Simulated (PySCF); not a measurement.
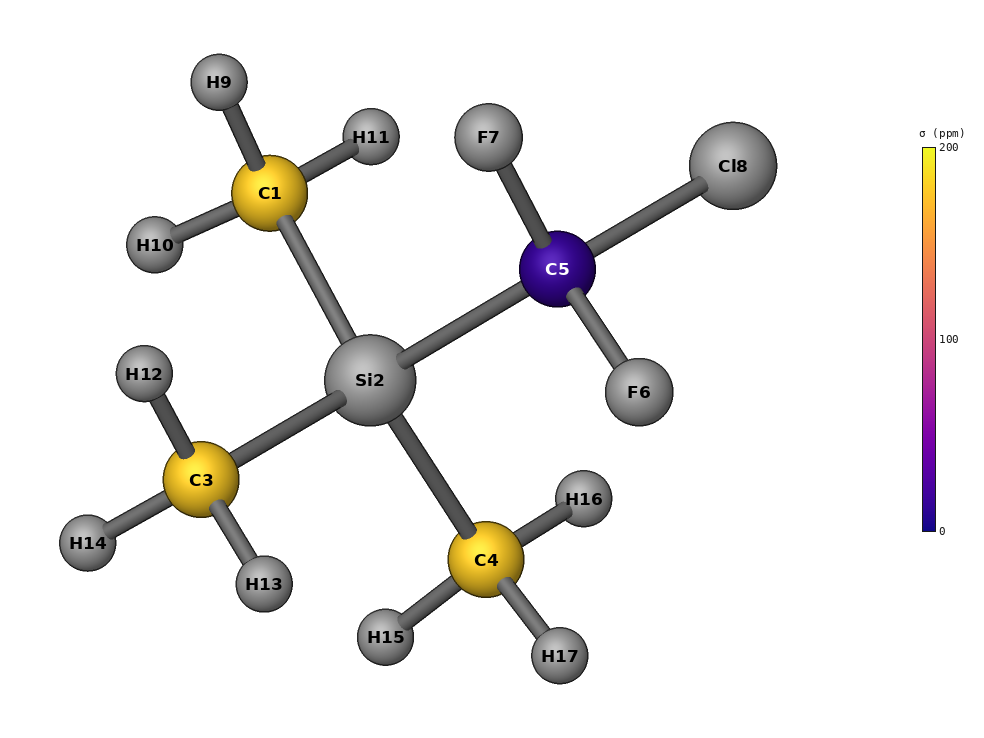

Atoms are coloured by their isotropic NMR shieldings (C only, the others grey). The geometry was computed by an optimisation with PBE0-D3(BJ)/def2-TZVP. No frequency run is at hand to confirm it as a minimum. Properties computed with GIAO WP04/pcSseg-2 NMR shielding, non-relativistic, IEF-PCM chloroform (PySCF 2.14.0).

List the isotropic NMR shieldings of the C atoms.

```
atom  σ (ppm)
  C1    178.3
  C3    178.8
  C4    178.3
  C5     15.3
```

Timing: the WP04/pcSseg-2 NMR shielding run behind this (17 atoms in its input) took 3.3 min on 2 threads of Intel Xeon at 2.5 GHz, with a peak memory of 3 GiB. The host was shared with other jobs.
